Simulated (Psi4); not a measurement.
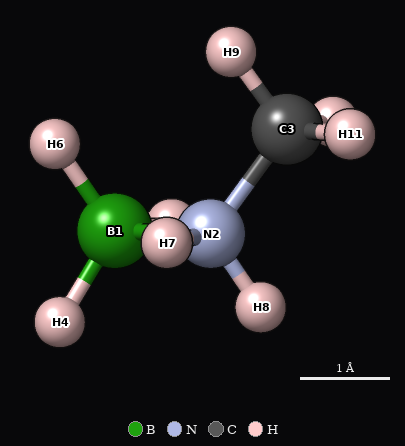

Fig. 1: The input geometry (ball-and-stick view, seen at a tilt; atoms are numbered from 1 in the order of the input). Bond lengths as drawn: B–H 1.21 Å, B–N 1.63 Å, C–H 1.09 Å, C–N 1.47 Å and H–N 1.02 Å.

## Run report: CH8BN, geometry relaxation (part 1 of 2)

System: CH8BN.
Method: PBE0/def2-TZVP, RKS, dispersion D4 (Psi4 1.11).

The geometry comes from this level: PBE0-D4/def2-TZVP.

### The input (run.py)
```python
import psi4

psi4.set_memory('1600 MB')
psi4.set_num_threads(1)
psi4.core.set_output_file('ch8bn.out', False)

m = psi4.geometry("""
B     -0.828400     1.032000    -0.205100
N     -0.349500    -0.497500     0.070800
C      1.107800    -0.661100     0.155200
H     -2.040900     0.991000    -0.245400
H     -0.325100     1.341700    -1.265700
H     -0.402900     1.677500     0.731200
H     -0.783500    -0.815200     0.932300
H     -0.721000    -1.084700    -0.669900
H      1.475700    -0.024100     0.957600
H      1.543500    -0.317100    -0.781300
H      1.389800    -1.699400     0.341100
units angstrom
""")

psi4.set_options({
    'geom_maxiter': 60,
})

e_tot = psi4.optimize('pbe0-d4/def2-TZVP')
print(f'pbe0-d4/def2-TZVP energy: {e_tot:.10f} Eh')
print(m.to_string(dtype='xyz', units='Angstrom'))
```

Hardware: 1 thread of Intel Xeon @ 2.50GHz (Skylake/Cascade Lake), 96 GiB of memory available, shared host.

Command:
```bash
python run.py
```

### Log
```
gradient() will perform analytic gradient computation.

   => Loading Basis Set <=

    Name: DEF2-TZVP
    Role: ORBITAL
    Keyword: BASIS

   => PBE0-D4(BJ,EEQ)ATM: Empirical Dispersion <=

        a1 =       0.400856
        a2 =       5.029288
       alp =      16.000000
        s6 =       1.000000
        s8 =       1.200655
        s9 =       1.000000
        ga =       3.000000
        gc =       2.000000
        wf =       6.000000

         ---------------------------------------------------------
                                   SCF
                              RKS Reference
                        1 Threads,   1525 MiB Core
         ---------------------------------------------------------

  ==> Geometry <==

    Molecular point group: c1
    Full point group: C1

    Geometry (in Angstrom), charge = 0, multiplicity = 1:

       Center              X                  Y                   Z               Mass
    ------------   -----------------  -----------------  -----------------  -----------------
         B           -0.815445543774     1.108935825817    -0.218315942251    11.009305360000
         N           -0.336545543774    -0.420564174183     0.057584057749    14.003074004430
         C            1.120754456226    -0.584164174183     0.141984057749    12.000000000000
         H           -2.027945543774     1.067935825817    -0.258615942251     1.007825032230
         H           -0.312145543774     1.418635825817    -1.278915942251     1.007825032230
         H           -0.389945543774     1.754435825817     0.717984057749     1.007825032230
         H           -0.770545543774    -0.738264174183     0.919084057749     1.007825032230
         H           -0.708045543774    -1.007764174183    -0.683115942251     1.007825032230
         H            1.488654456226     0.052835825817     0.944384057749     1.007825032230
         H            1.556454456226    -0.240164174183    -0.794515942251     1.007825032230
         H            1.402754456226    -1.622464174183     0.327884057749     1.007825032230

  Running in c1 symmetry.

  Rotational constants: A =      0.94563  B =      0.28109  C =      0.24843 [cm^-1]
  Rotational constants: A =  28349.16533  B =   8426.94858  C =   7447.67331 [MHz]
  Nuclear repulsion =   82.526350052109791

  Charge       = 0
  Multiplicity = 1
  Electrons    = 26
  Nalpha       = 13
  Nbeta        = 13

  ==> Algorithm <==

  SCF Algorithm Type is DF.
  DIIS enabled.
  MOM disabled.
  Fractional occupation disabled.
  Guess Type is SAD.
  Energy threshold   = 1.00e-08
  Density threshold  = 1.00e-08
  Integral threshold = 1.00e-12

  ==> Primary Basis <==

  Basis Set: DEF2-TZVP
    Blend: DEF2-TZVP
    Number of shells: 65
    Number of basis functions: 141
    Number of Cartesian functions: 156
    Spherical Harmonics?: true
    Max angular momentum: 3

  ==> DFT Potential <==

   => LibXC <=

    Version 7.1.2

   => Composite Functional: PBE0-D4BJEEQATM <=

    PBE0-d4bjeeqatm Hyb-GGA Exchange-Correlation Functional

    Deriv               =              1
    GGA                 =           TRUE
    Meta                =          FALSE

    Exchange Hybrid     =           TRUE
    MP2 Hybrid          =          FALSE

   => Exchange Functionals <=

    0.7500   Perdew, Burke & Ernzerhof

   => Exact (HF) Exchange <=

    0.2500               HF

   => Correlation Functionals <=

    1.0000   Perdew, Burke & Ernzerhof

   => LibXC Density Thresholds  <==

    XC_HYB_GGA_XC_PBEH:  1.00E-15

   => Molecular Quadrature <=

    Radial Scheme          =       TREUTLER
    Pruning Scheme         =           NONE
    Nuclear Scheme         =       TREUTLER

    Blocking Scheme        =         OCTREE
    BS radius alpha        =              1
    Pruning alpha          =              1
    Radial Points          =             75
    Spherical Points       =            302
    Total Points           =         236852
    Total Blocks           =           1794
    Max Points             =            256
    Max Functions          =            140
    Weights Tolerance      =       1.00E-15

   => Loading Basis Set <=

    Name: (DEF2-TZVP AUX)
    Role: JKFIT
    Keyword: DF_BASIS_SCF

  ==> Integral Setup <==

  DFHelper Memory: AOs need 0.060 GiB; user supplied 0.261 GiB.
  SCF_SUBTYPE=INCORE selected. In-core MEM_DF algorithm will be used.
  Using in-core AOs.

  ==> MemDFJK: Density-Fitted J/K Matrices <==

    J tasked:                   Yes
    K tasked:                   Yes
    wK tasked:                   No
    Memory [MiB]:               266
    Algorithm:                 Core
    Schwarz Cutoff:           1E-12
    Mask sparsity (%):       0.3219
    Fitting Condition:        1E-10

   => Auxiliary Basis Set <=

  Basis Set: (DEF2-TZVP AUX)
    Blend: DEF2-UNIVERSAL-JKFIT
    Number of shells: 123
    Number of basis functions: 371
    Number of Cartesian functions: 431
    Spherical Harmonics?: true
    Max angular momentum: 4

  Cached 100.0% of DFT collocation blocks in 0.857 [GiB].

  Minimum eigenvalue in the overlap matrix is 7.1784633635E-04.
  Reciprocal condition number of the overlap matrix is 7.9825679019E-05.
    Using symmetric orthogonalization.

  ==> Pre-Iterations <==

  SCF Guess: Superposition of Atomic Densities via on-the-fly atomic UHF (no occupation information).

   -------------------------
    Irrep   Nso     Nmo
   -------------------------
     A        141     141
   -------------------------
    Total     141     141
   -------------------------

  ==> Iterations <==

                           Total Energy        Delta E     RMS |[F,P]|

   @DF-RKS iter SAD:  -121.82589010166176   -1.21826e+02   0.00000e+00
   @DF-RKS iter   1:  -122.08426192259388   -2.58372e-01   5.57285e-03 DIIS/ADIIS
   @DF-RKS iter   2:  -122.00254796119263    8.17140e-02   6.28184e-03 DIIS/ADIIS
   @DF-RKS iter   3:  -122.40466424476953   -4.02116e-01   8.04687e-04 DIIS/ADIIS
   @DF-RKS iter   4:  -122.40970622240208   -5.04198e-03   2.76740e-04 DIIS/ADIIS
   @DF-RKS iter   5:  -122.41034771936353   -6.41497e-04   4.95254e-05 DIIS
   @DF-RKS iter   6:  -122.41036879204971   -2.10727e-05   1.36261e-05 DIIS
   @DF-RKS iter   7:  -122.41037071367288   -1.92162e-06   3.33617e-06 DIIS
   @DF-RKS iter   8:  -122.41037082242113   -1.08748e-07   3.88783e-07 DIIS
   @DF-RKS iter   9:  -122.41037082417644   -1.75531e-09   7.02479e-08 DIIS
   @DF-RKS iter  10:  -122.41037082424185   -6.54126e-11   4.92030e-09 DIIS
  Energy and wave function converged.

  ==> Post-Iterations <==

   Electrons on quadrature grid:
      Ntotal   =   26.0000079836 ; deviation = 7.984e-06

    Orbital Energies [Eh]
    ---------------------

    Doubly Occupied:

       1A    -14.459817     2A    -10.273666     3A     -6.700752
       4A     -0.990063     5A     -0.735058     6A     -0.581681
       7A     -0.554221     8A     -0.505382     9A     -0.438143
      10A     -0.426432    11A     -0.355317    12A     -0.284363
      13A     -0.284211

    Virtual:

      14A      0.009246    15A      0.062123    16A      0.063965
      17A      0.085359    18A      0.109523    19A      0.118141
      20A      0.130936    21A      0.146874    22A      0.150671
      23A      0.166840    24A      0.201845    25A      0.206993
      26A      0.224279    27A      0.245076    28A      0.262944
      29A      0.296026    30A      0.311982    31A      0.338139
      32A      0.348712    33A      0.406040    34A      0.421756
      35A      0.451323    36A      0.456922    37A      0.470659
      38A      0.480367    39A      0.493504    40A      0.497243
      41A      0.552483    42A      0.556316    43A      0.567867
      44A      0.633142    45A      0.706159    46A      0.752151
      47A      0.760649    48A      0.762840    49A      0.844713
      50A      0.872863    51A      0.883150    52A      0.897951
      53A      0.932159    54A      0.981653    55A      1.062262
      56A      1.073357    57A      1.170370    58A      1.173037
      59A      1.293185    60A      1.296089    61A      1.340998
      62A      1.416196    63A      1.429099    64A      1.498355
      65A      1.509693    66A      1.518203    67A      1.565404
      68A      1.659187    69A      1.709712    70A      1.717329
      71A      1.733053    72A      1.735266    73A      1.769935
      74A      1.801333    75A      1.811363    76A      1.845846
      77A      1.849180    78A      1.904466    79A      1.963523
      80A      2.003022    81A      2.004457    82A      2.017488
      83A      2.056238    84A      2.093514    85A      2.188741
      86A      2.205226    87A      2.209107    88A      2.292516
      89A      2.315723    90A      2.344561    91A      2.375756
      92A      2.421151    93A      2.462771    94A      2.482353
      95A      2.526573    96A      2.567151    97A      2.580665
      98A      2.598612    99A      2.618021   100A      2.650426
     101A      2.655949   102A      2.726878   103A      2.759882
     104A      2.851917   105A      2.892013   106A      2.949592
     107A      3.076376   108A      3.076734   109A      3.104214
     110A      3.119196   111A      3.148927   112A      3.156495
     113A      3.179541   114A      3.216941   115A      3.305089
     116A      3.333136   117A      3.339309   118A      3.483309
     119A      3.572181   120A      3.591730   121A      3.686489
     122A      3.870172   123A      3.875750   124A      4.115775
     125A      4.138241   126A      4.367060   127A      4.493412
     128A      4.552581   129A      4.845415   130A      4.894331
     131A      4.950184   132A      4.996915   133A      5.058775
     134A      5.113924   135A      5.240765   136A      5.310391
     137A      5.507073   138A      5.742672   139A     14.939869
     140A     22.395429   141A     32.037779

    Final Occupation by Irrep:
              A
    DOCC [    13 ]
    NA   [    13 ]
    NB   [    13 ]

  @DF-RKS Final Energy:  -122.41037082424185

   => Energetics <=

    Nuclear Repulsion Energy =             82.5263500521097910
    One-Electron Energy =                -326.2506176153131037
    Two-Electron Energy =                 135.9323661225732849
    DFT Exchange-Correlation Energy =     -14.6141168393933381
    Empirical Dispersion Energy =          -0.0043525442185065
    VV10 Nonlocal Energy =                  0.0000000000000000
    Total Energy =                       -122.4103708242418662

Computation Completed

Properties will be evaluated at   0.000000,   0.000000,   0.000000 [a0]

Properties computed using the SCF density matrix

 Multipole Moments:

 ------------------------------------------------------------------------------------
     Multipole            Electronic (a.u.)      Nuclear  (a.u.)        Total (a.u.)
 ------------------------------------------------------------------------------------

 L = 1.  Multiply by 2.5417464519 to convert [e a0] to [Debye]
 Dipole X            :         -0.2962304            1.0029076            0.7066772
 Dipole Y            :         -1.5425628           -0.4139795           -1.9565423
 Dipole Z            :          0.2476983            0.1088208            0.3565191
 Magnitude           :                                                    2.1105820

 ------------------------------------------------------------------------------------

	total time  =         17 seconds =       0.28 minutes

         ------------------------------------------------------------
                                   SCF GRAD
         ------------------------------------------------------------

  ==> Geometry <==

    Molecular point group: c1
    Full point group: C1

    Geometry (in Angstrom), charge = 0, multiplicity = 1:

       Center              X                  Y                   Z               Mass
    ------------   -----------------  -----------------  -----------------  -----------------
         B           -0.815445543774     1.108935825817    -0.218315942251    11.009305360000
         N           -0.336545543774    -0.420564174183     0.057584057749    14.003074004430
         C            1.120754456226    -0.584164174183     0.141984057749    12.000000000000
         H           -2.027945543774     1.067935825817    -0.258615942251     1.007825032230
         H           -0.312145543774     1.418635825817    -1.278915942251     1.007825032230
         H           -0.389945543774     1.754435825817     0.717984057749     1.007825032230
         H           -0.770545543774    -0.738264174183     0.919084057749     1.007825032230
         H           -0.708045543774    -1.007764174183    -0.683115942251     1.007825032230
         H            1.488654456226     0.052835825817     0.944384057749     1.007825032230
         H            1.556454456226    -0.240164174183    -0.794515942251     1.007825032230
         H            1.402754456226    -1.622464174183     0.327884057749     1.007825032230

  Nuclear repulsion =   82.526350052109791

  ==> Basis Set <==

  Basis Set: DEF2-TZVP
    Blend: DEF2-TZVP
    Number of shells: 65
    Number of basis functions: 141
    Number of Cartesian functions: 156
    Spherical Harmonics?: true
    Max angular momentum: 3

  ==> DFJKGrad: Density-Fitted SCF Gradients <==

    Gradient:                    1
    J tasked:                  Yes
    K tasked:                  Yes
    wK tasked:                  No
    Integrals threads:           1
    Memory [MiB]:             1144
    Schwarz Cutoff:          1E-12
    Fitting Condition:       1E-10

   => Auxiliary Basis Set <=
```

The Psi4 run behind this (11 atoms in its input) needed 24 s on one thread of Intel Xeon Platinum 8259CL (Skylake/Cascade Lake). The machine was shared with other jobs, which can slow a run.
